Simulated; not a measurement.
CFMgO$_{2}$ (SMILES O=[C][O][Mg][F]) (doublet)

```xyz
5

C    -1.0697    0.2316   -0.2211
F     0.7080   -1.3887   -0.9452
Mg    1.5926   -0.8910    0.5169
O    -0.3546    0.4464    0.6988
O    -1.8390    0.0958   -1.0777
```

Geometry: B3LYP/6-31G*.

Computed with isolated molecule in a Gaussian basis; Kohn-Sham density functional theory, functional PBE0.

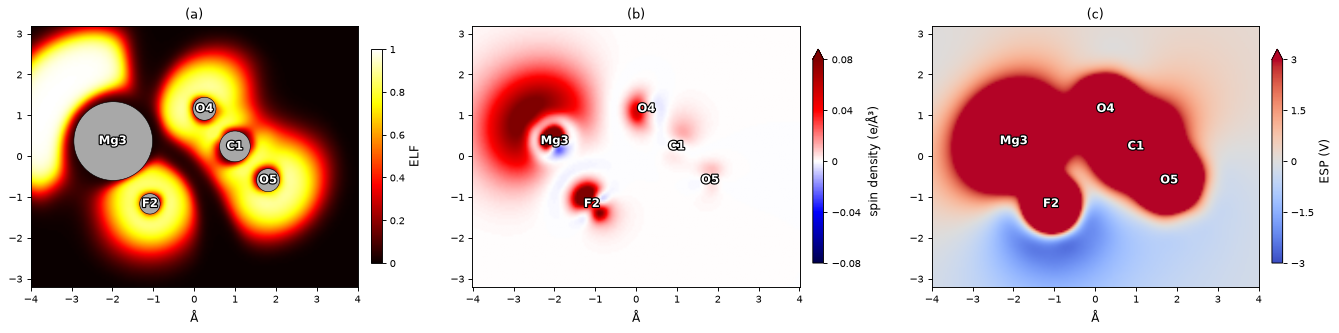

Figure 1. (a) electron localisation function; (b) spin density; (c) molecular electrostatic potential on the molecular plane. Grey discs cover the atomic cores in the ELF map.

### Describe what can be read from this map.

Atoms in the plane: C, F, Mg and O. C–O (1.16 Å): the ELF peaks at about 0.85 between the atoms: a short, multiple covalent bond. Mg–F (1.78 Å): the ELF peaks at about 0.85 in the valence shell of F, 0.5 Å from its nucleus, and is about 0.20 at the midpoint (a largely ionic contact). Mg–O (2.37 Å): the ELF is about 0.15 at the midpoint: a closed-shell, largely ionic contact. The ELF also peaks beside O5, away from the bonds: non-bonding electrons, paired or unpaired. The unpaired spin (1 electron) lies mostly on Mg3 (about 0.9), in electrons by Hirshfeld's partition. In this plane, outside the dense part of the molecule, the potential is most negative (−2.5 V) near F2.

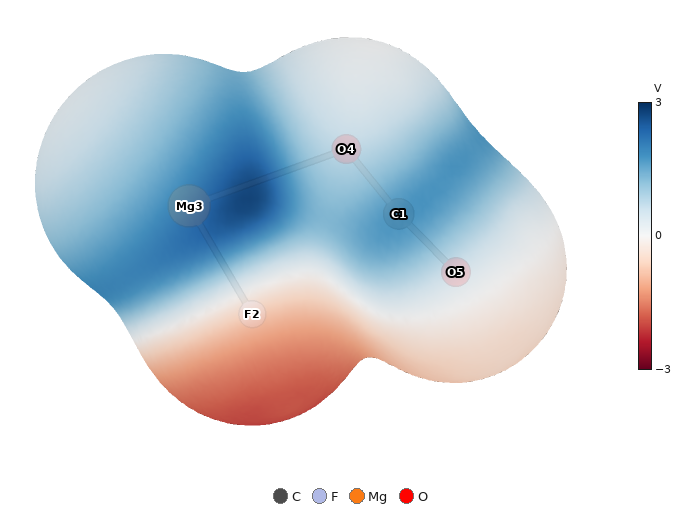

Figure 2. The molecular electrostatic potential painted on the density surface at 0.002 e/bohr³, seen across its widest extent; the colour scale runs from red (negative) to blue (positive).

### Where is the surface potential most negative and most positive?

The most negative region (about −2.0 V) lies over F2, the most positive (about +2.7 V) over Mg3.

### What dipole moment does the calculation give?

Its dipole moment is 2.50 D.

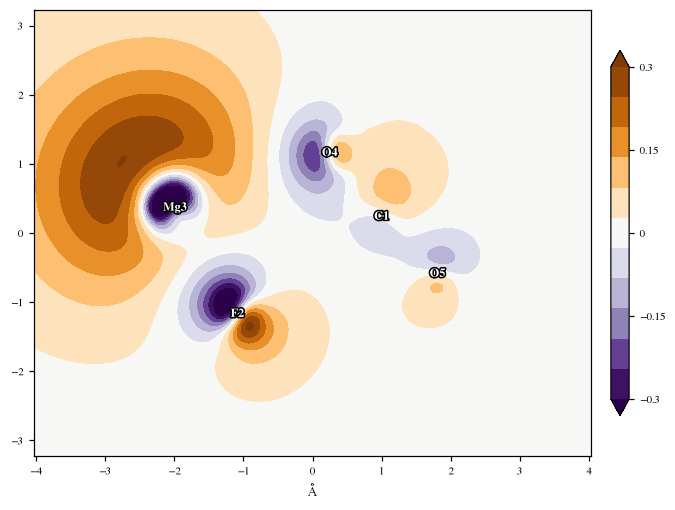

Figure 3. The HOMO (α) on the molecular plane (values in Å⁻³ᐟ²; the overall sign is arbitrary).

### What is the character of this orbital?

It lies mainly on Mg3 (about 95 %). Its energy is −5.30 eV.

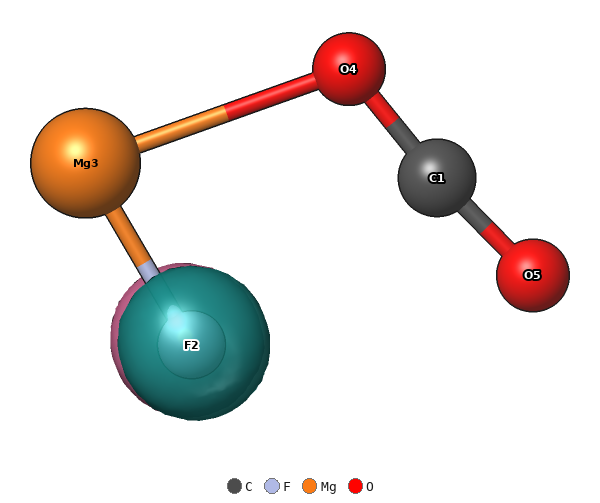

Figure 4. The HOMO−1 (β) at ±0.3 Å⁻³ᐟ² (teal and pink are the two phases), seen across its widest extent.

### Where does this orbital lie, and at what energy?

By Hirshfeld shares it lies mainly on F2 (about 90 %); it changes sign across the molecular plane (π type). Its energy is −9.76 eV.

The run behind this (5 atoms in its input) took 14 s of wall time on one thread of Arm Neoverse V1. Command: `dft run input.yaml --threads 1 --pin off --max-ram 2610MiB --events-out events.jsonl --progress --plain --runs-dir runs`. The host was shared, so the time is rough. The program was a development build.
